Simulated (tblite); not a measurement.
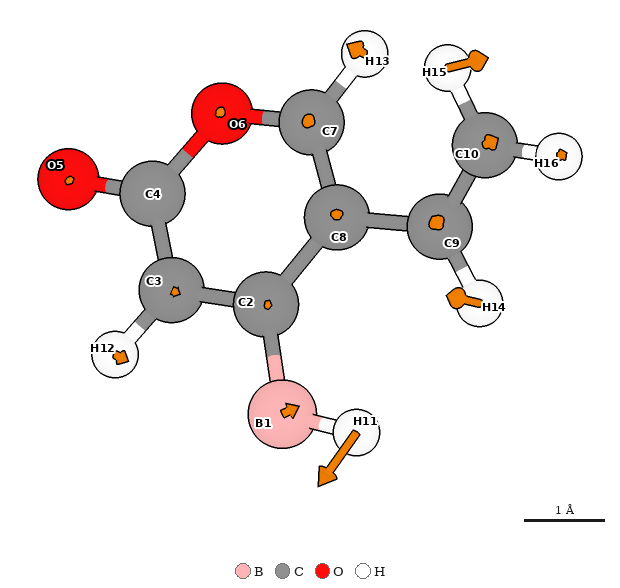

This is a relaxation of C$_{7}$H$_{6}$BO$_{2}$ (multiplicity 2). The starting structure is drawn; orange arrows show the displacements, at their true length. The two geometries are superimposed by the best rigid fit.

A ball-and-stick model, seen at a tilt.

All numbers below come from GFN2-xTB geometry optimisation, gas phase in tblite 0.8.0. 

Describe the change and its energy.

Answer. The largest move after the best rigid fit is that of H11, 0.90 Å. By element the largest moves are H 0.90 Å, C 0.26 Å, B 0.25 Å, O 0.12 Å. Near-neighbour distances that change, for instance: B1–C2 1.561 → 1.441 Å, C4–O6 1.337 → 1.395 Å, C7–C8 1.403 → 1.351 Å, C2–C8 1.413 → 1.464 Å. Bond angles that change, for instance: C2–B1–H11 122.9° → 176.5°, O6–C7–H13 118.1° → 111.6°, C8–C9–H14 119.1° → 113.2°. Among other motions, torsion angles change about C8–C9 by about 30°. After 122 geometry steps the energy has fallen by 108.7 kJ/mol. The run took 0.91 s on 1 thread of Arm Neoverse V1, on a shared host.
